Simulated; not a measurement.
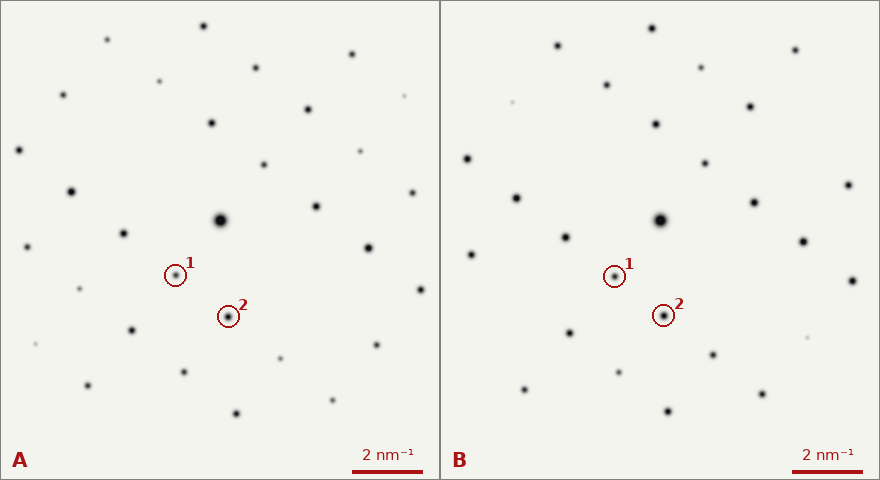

Kinematic electron diffraction patterns (120 kV, B = 0.5 Å², same scale) along [100] of the run's own cell, for the start and the end of one relaxation of LiSi2 with DFT PBE, scalar-relativistic, plane waves, PAW. k mesh 12×12×8. The start is a generated model structure, and the relaxation ends in the nearest stationary point of its symmetry, not necessarily the ground state. Spot 1 is 0 -1 0 and spot 2 is 0 -1 -1 in both.

Start structure:

```yaml
crystal:
  lattice:
    - [5.63921, 0.00000, 0.00000]
    - [-2.81960, 4.88370, 0.00000]
    - [0.00000, 0.00000, 5.16149]
  atoms:
    - { symbol: Li, position: [0.22073, 0.00000, 0.66667] }
    - { symbol: Li, position: [0.00000, 0.22073, 0.33333] }
    - { symbol: Li, position: [0.77927, 0.77927, 0.00000] }
    - { symbol: Si, position: [0.46166, 0.24087, 0.11383] }
    - { symbol: Si, position: [0.75913, 0.22080, 0.78050] }
    - { symbol: Si, position: [0.77920, 0.53834, 0.44717] }
    - { symbol: Si, position: [0.24087, 0.46166, 0.88617] }
    - { symbol: Si, position: [0.22080, 0.75913, 0.21950] }
    - { symbol: Si, position: [0.53834, 0.77920, 0.55283] }
```

**Which pattern belongs to the start structure, and which to the relaxed one?**

A is the start: its cell gives d(1) = 4.884 Å, d(2) = 3.547 Å and an angle of 43.4°. B is the relaxed structure, with d(1) = 4.766 Å (-2.4 %), d(2) = 3.599 Å (+1.4 %) and 41.0°.

**Name reflections whose intensity changes strongly on relaxation.**

0 2 -1 fades out of sight; 0 1 2 goes from 5.1 to 34 % of the strongest spot; 0 2 1 goes from 26 to 13 % of the strongest spot.

**What did the relaxation do to the structure and the energy?**

The volume changed by +1.3 % to 16.00 Å³ an atom; with the mean shift removed, the atoms moved by up to 0.16 Å relative to the cell; the space group stayed P3_221 (No. 154); the free energy fell by 5.4 meV an atom. Relaxed cell: a = 5.503 Å, b = 5.503 Å, c = 5.489 Å, α = 90.00°, β = 90.00°, γ = 120.00°.

Time and hardware: the PBE cell relaxation behind this (9 atoms in its input) took 7 min on one thread of Intel Xeon Platinum 8488C (Sapphire Rapids), with a peak memory of 0.71 GiB. The command was `dft run input.yaml --threads 1 --pin off --max-ram 2560MiB --backend cpu --events-out ev --progress --plain --runs-dir out`. The host was shared, so the time is rough. The program was a development build.
